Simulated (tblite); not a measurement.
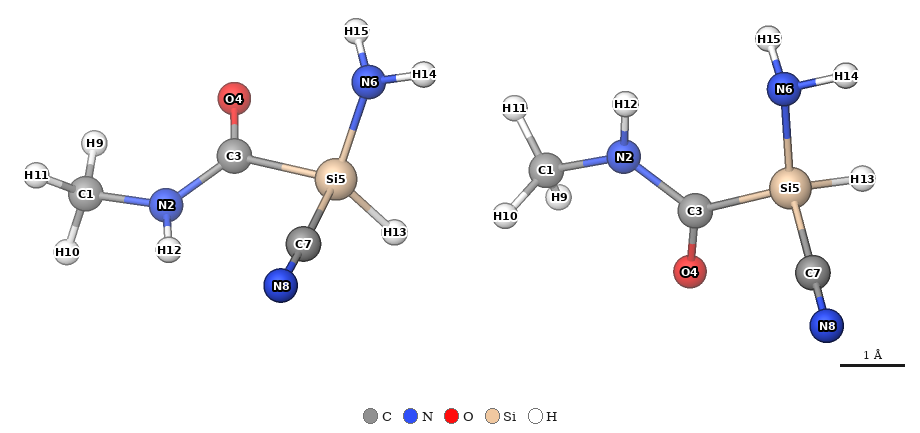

Two geometries of C₃H₇N₃OSi, drawn at one scale. One is the start of a relaxation, the other its converged end. A ball-and-stick model, seen at a tilt.

Theory: tblite, GFN2-xTB geometry optimisation, gas phase. 

Which one is relaxed?

Answer. The left one is the relaxed one. Over 241 geometry steps the energy falls by 70.8 kJ/mol. O4 moves most after the best rigid fit: 2.73 Å. Largest moves by element: O 2.73 Å, H 2.30 Å, N 1.53 Å, C 0.92 Å, Si 0.20 Å. Some distances before and after: Si5–N6 1.788 → 1.710 Å, N2–C3 1.421 → 1.347 Å, C3–Si5 1.849 → 1.918 Å, Si5–C7 1.809 → 1.871 Å. Bond angles that change, for instance: Si5–N6–H14 106.3° → 121.8°, N6–Si5–H13 105.4° → 119.6°, C3–Si5–N6 113.0° → 104.4°. Among other motions, groups turn about C3–Si5 by about 135°, C1–N2 by about 35°. The run took 2.8 s on 1 thread of Arm Neoverse N1 (shared host).
